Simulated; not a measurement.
Input

```
crystal:
  periodic: [false, false, false]
  atoms:
    - { symbol: F, position_ang: [1.3558, -0.8626, 1.2111] }
    - { symbol: C, position_ang: [0.1731, -0.6765, 0.4893] }
    - { symbol: F, position_ang: [-0.548, -1.8217, 0.507] }
    - { symbol: "N", position_ang: [0.4767, -0.1596, -0.8658] }
    - { symbol: C, position_ang: [-0.2454, 0.9243, -0.7669] }
    - { symbol: S, position_ang: [-0.764, 0.7961, 0.8612] }
    - { symbol: H, position_ang: [-0.3869, 1.732, -1.4816] }
magnetization:
  spin_polarized: true
basis:
  gaussian: { orbitals: def2-SVP }
hamiltonian:
  xc: b3lyp
relax:
  f_tol: 0.02
  max_steps: 50
output:
  orbitals: {}
```

Command:

```sh
dft run input.yaml --threads 2 --pin off --max-ram 3072MiB --backend cpu --events-out ev --progress --plain --runs-dir out
```

The fields are those of the run's last geometry, not of the input's.

The calculation used an electronic-structure code, UKS B3LYP/def2-SVP.

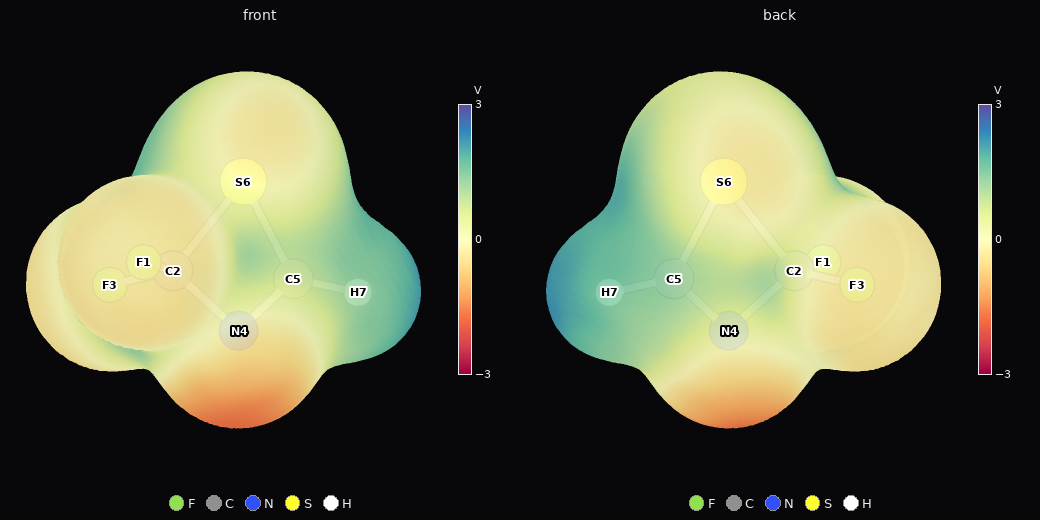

C₂HF₂NS. The molecular electrostatic potential painted on the density surface at 0.004 e/bohr³, seen from the front and from behind; the colour scale runs from red (negative) to blue (positive).

> Which sites attract a positive test charge, and which a negative one?

A positive charge is drawn to the negative regions and a negative charge to the positive ones. The most negative region (about −1.7 V, or −39 kcal/mol for a unit charge) lies over N4, the most positive (about +2.2 V, or +51 kcal/mol for a unit charge) over H7. N4 is a likely acceptor of a hydrogen bond.

Cost: the B3LYP/def2-SVP relaxation behind this (7 atoms in its input) took 13 s (wall time) on 2 threads of AMD EPYC 9R45 (Zen 5), with a peak memory of 0.29 GiB. The host was shared with other jobs. The program was a development build.
